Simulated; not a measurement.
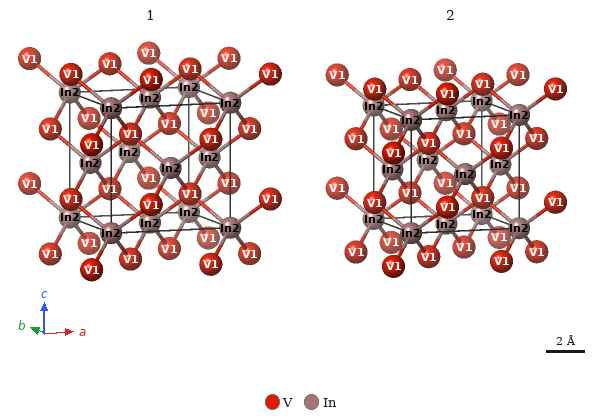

Two geometries of a crystal of VIn (a generated structure, set up in F-43m), drawn at one scale. One is the start of a relaxation, the other its converged end. A ball-and-stick model of the conventional cell (4 times the calculation's cell), seen slightly off an axis. Lengths and directions refer to the drawn axes.

Method: DFT PBE, scalar-relativistic, plane waves, PAW. (plane-wave cutoff 420 eV; k-point mesh 12 × 12 × 12; occupations gaussian; smearing width 0.1 eV; no spin polarisation; cell and atoms relaxed; force threshold 0.005 eV/Å; at most 80 steps)

Which of the two is the end point?

Answer. Structure 2 is the relaxed one. No atom moves by more than 0.005 Å relative to the cell. The volume changes by −25.5 %, with a = b = c 6.736 → 6.107 Å (−9.3 %). Near-neighbour distances that change, for instance: V1–In2 2.917 → 2.644 Å. The space group stays F-43m (No. 216). After 4 accepted moves (5 points after the start) the energy has fallen by 256 meV per atom. All forces vanish by symmetry, so only the cell relaxes. Pressure: −6.47 GPa at the start and −0.01 GPa at the end. At 1 point the geometry stayed and the basis and grid were re-selected for the new cell (energy shift of 1.3 meV per atom at most each time).

Run time: a run of the PBE cell relaxation behind this (2 atoms in its input) took 73 s of wall time on one thread (processor not recorded). The program was a development build.
